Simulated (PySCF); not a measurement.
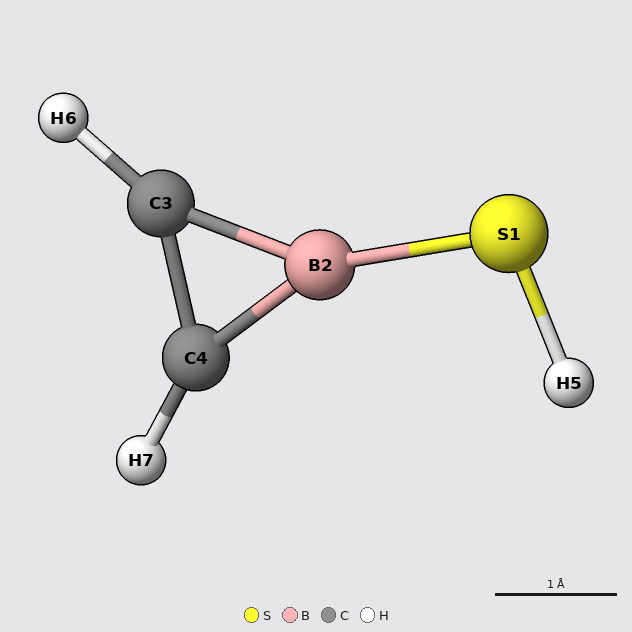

Atoms carry their numbers in the input. The geometry was computed by an optimisation with PBE0-D4/def2-TZVP. No frequency run is at hand to confirm it as a minimum.

Estimate the angles B2–S1–H5, S1–B2–C3, S1–B2–C4, C3–B2–C4, B2–C3–C4, B2–C3–H6, C4–C3–H6, B2–C4–C3, B2–C4–H7, C3–C4–H7.

| angle | degrees |
| --- | --- |
| B2–S1–H5 | 97.2 |
| S1–B2–C3 | 150.1 |
| S1–B2–C4 | 155.7 |
| C3–B2–C4 | 54.2 |
| B2–C3–C4 | 62.9 |
| B2–C3–H6 | 157.9 |
| C4–C3–H6 | 139.2 |
| B2–C4–C3 | 62.9 |
| B2–C4–H7 | 157.8 |
| C3–C4–H7 | 139.3 |

The PBE0-D4/def2-TZVP relaxation behind this (7 atoms in its input) took 1.9 min on 2 threads of Arm Neoverse V1. The host was shared with other jobs, which can slow a run.
